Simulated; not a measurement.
VSe: single-point calculation (part 1 of 3)

System: VSe (Pm-3m, 2 atoms in the cell).
Method: DFT LDA+U, spin-orbit coupling, plane waves, PAW, Ueff = 5 eV on V atom 1 d.

The structure was built on a prototype by a generator; it need not be a known phase. It belongs to a series of runs on one base structure; here: spin-orbit coupling, direction held. Figures and captions count atoms from 1; the log counts them from 0 in places.

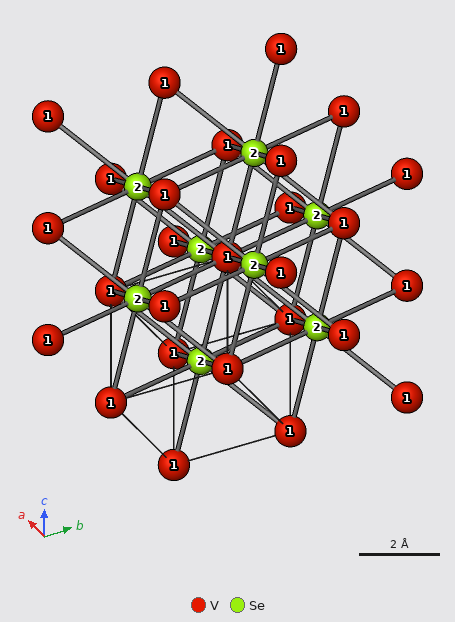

**Figure 1.** The input geometry (ball-and-stick view of the cell of the calculation, repeated 2 × 2 × 2, seen at an oblique angle; atoms are numbered from 1 in the order of the input). An atom can appear more than once, as a periodic image.

### Input
```yaml
crystal:
  lattice:
    - [3.31951417, 0.0, 0.0]
    - [0.0, 3.31951417, 0.0]
    - [0.0, 0.0, 3.31951417]
  atoms:
    - { symbol: V, position: [0.0, 0.0, 0.0], spin: 3.0, spin_axis: [0.0, 0.0, 1.0] }
    - { symbol: Se, position: [0.5, 0.5, 0.5] }
basis:
  ecutwfc: 420
  ecutrho_ratio: 4
kpoints:
  mp_grid: { grid: [6, 6, 6] }
hamiltonian:
  xc: lda
  hubbard:
    sites:
      - { site: 0, l: d, u_eff: 5.0, starting_ns: [{ occupation_matrix: s0 }] }
    occupation_matrices:
      s0:
        spinor_matrix:
          - [[0.97, 0.0], [0.0, 0.0], [0.0, 0.0], [0.0, 0.0], [0.0, 0.0], [0.0, 0.0], [0.0, 0.0], [0.0, 0.0], [0.0, 0.0], [0.0, 0.0]]
          - [[0.0, 0.0], [0.02, 0.0], [0.0, 0.0], [0.0, 0.0], [0.0, 0.0], [0.0, 0.0], [0.0, 0.0], [0.0, 0.0], [0.0, 0.0], [0.0, 0.0]]
          - [[0.0, 0.0], [0.0, 0.0], [0.02, 0.0], [0.0, 0.0], [0.0, 0.0], [0.0, 0.0], [0.0, 0.0], [0.0, 0.0], [0.0, 0.0], [0.0, 0.0]]
          - [[0.0, 0.0], [0.0, 0.0], [0.0, 0.0], [0.97, 0.0], [0.0, 0.0], [0.0, 0.0], [0.0, 0.0], [0.0, 0.0], [0.0, 0.0], [0.0, 0.0]]
          - [[0.0, 0.0], [0.0, 0.0], [0.0, 0.0], [0.0, 0.0], [0.97, 0.0], [0.0, 0.0], [0.0, 0.0], [0.0, 0.0], [0.0, 0.0], [0.0, 0.0]]
          - [[0.0, 0.0], [0.0, 0.0], [0.0, 0.0], [0.0, 0.0], [0.0, 0.0], [0.02, 0.0], [0.0, 0.0], [0.0, 0.0], [0.0, 0.0], [0.0, 0.0]]
          - [[0.0, 0.0], [0.0, 0.0], [0.0, 0.0], [0.0, 0.0], [0.0, 0.0], [0.0, 0.0], [0.02, 0.0], [0.0, 0.0], [0.0, 0.0], [0.0, 0.0]]
          - [[0.0, 0.0], [0.0, 0.0], [0.0, 0.0], [0.0, 0.0], [0.0, 0.0], [0.0, 0.0], [0.0, 0.0], [0.02, 0.0], [0.0, 0.0], [0.0, 0.0]]
          - [[0.0, 0.0], [0.0, 0.0], [0.0, 0.0], [0.0, 0.0], [0.0, 0.0], [0.0, 0.0], [0.0, 0.0], [0.0, 0.0], [0.02, 0.0], [0.0, 0.0]]
          - [[0.0, 0.0], [0.0, 0.0], [0.0, 0.0], [0.0, 0.0], [0.0, 0.0], [0.0, 0.0], [0.0, 0.0], [0.0, 0.0], [0.0, 0.0], [0.02, 0.0]]
    ns_hold: { iters: 8 }
scf:
  occupations: { method: gaussian, width: 0.05 }
  lower_state_search: "off"
  max_iter: 150
output:
  forces: true
  stress: true
  eigenvalues: true
  populations: true
  hubbard: { sites: [{ site: 0, l: d }] }
magnetization:
  noncollinear: true
  spin_orbit: true
  spin_locking: { lock_directions: true }
```

Hardware: 2 threads of Arm Neoverse V1, 16 GiB of memory available, shared host.

Command:
```bash
dft run input.yaml --threads 2 --pin off --max-ram 3072MiB --backend cpu --events-out ev --progress --plain --runs-dir out
```

### Output
```
Warning: output.stress: scf.convergence.dr2_threshold = 1e-7 eV (the SCF's general default) is looser than the 2e-10 eV advised for a printed stress (1e-10 eV for each atom of the cell: 2). What an SCF threshold leaves in a stress goes as its square root, and in the free energy as the threshold itself, and one threshold admits the most on a small cell: of the crystals measured, under no hybrid functional and no lock of the moments, on runs that ended without the residual-converged pass, on stresses that held no estimate of that error, the worst erred by over 100 MPa in a component at 1e-7 eV an atom and by under 5 at 1e-10. Set scf.convergence.dr2_threshold to 2e-10 eV or tighter. The threshold is an SCF's pass mark: one that does not reach it within its budget of iterations ends unconverged, or closes short of it on a stop that the run arms, and scf.convergence.dr2_threshold's page says what that costs each kind of run
Warning: output.stress: the lock of the moments that magnetization.spin_locking holds to the close lets an SCF meet its threshold on dr2 anywhere within the lock's freeze window, and the stress can move with the moments there: no threshold on dr2 bounds that. The window is the square root of the freeze energy over magnetization.spin_locking.lambda. Set magnetization.spin_locking.freeze_energy_tol to 1e-7 of magnetization.spin_locking.lambda or tighter (1e-7 eV at magnetization.spin_locking.lambda's default), and hold the SCF's own gates tight with it: the threshold on dr2 and, on a non-collinear run, whose gate on the magnetisation can be let go, scf.convergence.magnetization_residual_energy_tol, under 2e-7 eV over the cell's volume in cubic angstroms (a run under these bars is not thereby shown to hold its stress)
V: projections on atomic orbitals take those of the free atom [Ne] 3s2 3p6 3d3 4s2, of charge +0.00 (hamiltonian.pseudopotentials.projection_atoms); the dataset's partial waves leave at most 4.1e-10 of an orbital's norm unspanned inside its sphere
Se: projections on atomic orbitals take those of the free atom [Ar] 3d10 4s2 4p4, of charge +0.00 (hamiltonian.pseudopotentials.projection_atoms); the dataset's partial waves leave at most 1.8e-9 of an orbital's norm unspanned inside its sphere
Engine: dft, aarch64-unknown-linux-gnu
Pseudopotentials: kind: paw_fr
Pseudopotential: V, paw_fr, valence charge 13, recommended cutoff 420 eV (normal), V.paw#standard-fr
Pseudopotential: Se, paw_fr, valence charge 16, recommended cutoff 420 eV (normal), Se.paw#standard-fr
Functional definition: SPW92
  exchange = slater_x
  correlation = pw_c
Crystal: 2 atoms, lattice volume = 36.578 Å³
Basis set: ecut = 420 eV, 739 PW (Γ)
Bands: 38, of which v1, the nominal top of the filled ones, is band 29 counted from 1 (28 counted from 0)
Symmetry: 8 space group operations + 8 with time reversal
Magnetic group: BNS 123.345 (UNI 1005), of the structure as read, at distance tolerance 3.3e-5 Å
k-points: 40 of 216 (time reversal used)
Projection manifold: j_resolved (fully-relativistic pseudo-atomic orbitals)
Non-local potential: V, projectors of the file, l = 0: 3, l = 1: 4, l = 2: 6, l = 3: 2
Non-local potential: Se, projectors of the file, l = 0: 2, l = 1: 4, l = 2: 6, l = 3: 2
PAW form: soft (Blöchl's): semilocal exchange-correlation on the pseudo side does not see the compensation charge
PAW frozen core: V, regenerated for the run's functional, and the local potential with it (the file was generated under x = pbe(κ = 0.804, μ = 0.2195149727645171), c = pbe(β = 0.06672455060314922))
PAW frozen core: Se, regenerated for the run's functional, and the local potential with it (the file was generated under x = pbe(κ = 0.804, μ = 0.2195149727645171), c = pbe(β = 0.06672455060314922))
PAW one-centre angular grid: V, 590 points (default); XC on 64 Gauss nodes
PAW one-centre angular grid: Se, 590 points (default); XC on 64 Gauss nodes
Initial density: superposition of atomic densities (chi_scale 0.1, normalization cell, long waves kept (reshape's long-wave potential 0.00 eV rms))
Starting moments: Σ|m| = 3 μB on 1 of 2 sites
Initial wavefunctions: pseudopotential atomic-orbital guess
Functional: x = slater, c = lda
```

Run time: the run behind this (2 atoms in its input) took 44 s of wall time on 2 threads of Arm Neoverse V1. The machine was shared, so the time is rough. The program was a development build.
